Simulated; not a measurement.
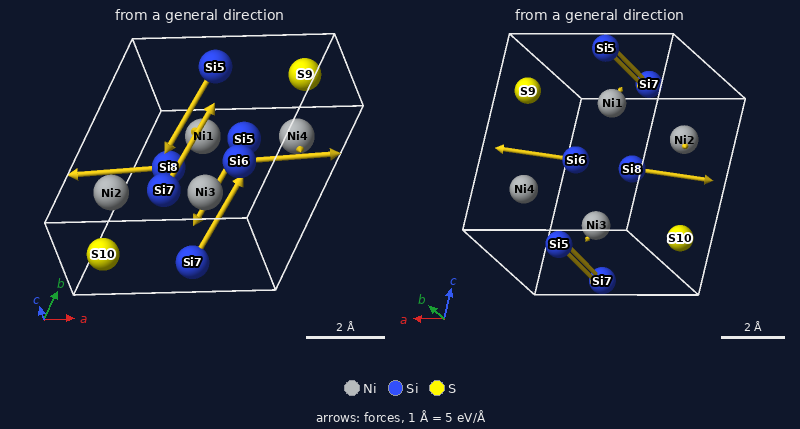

The image is a spheres-only drawing of a crystal, viewed from two general directions. One simulation cell is framed, with atoms on its boundary repeated. The arrows are the computed forces on the atoms.

System: Si₂Ni₂S. Theory: DFT, PAW plane waves, PBE. Numerical settings: a cutoff energy of 420 eV, a 6×6×4 grid in reciprocal space, Fermi-Dirac smearing of 0.1 eV, no spin polarisation (a spin-restricted run, not always the ground state).

### Is the structure at a minimum of the energy?

No. The atoms still feel forces of up to about 11 eV/Å, far above a usual threshold of 0.01 to 0.03 eV/Å.

### Which atom carries the strongest force?

All Si atoms, about 11 eV/Å.

The model is a generated cell, made by putting these elements into a known structure type (the compound may or may not exist in this form); its atoms and cell weren't optimised. An electronic-structure calculation with the program was run on it.

Run time: the run behind this (10 atoms in its input) took 6 min of wall time on one thread (processor not recorded). The program was a development build.
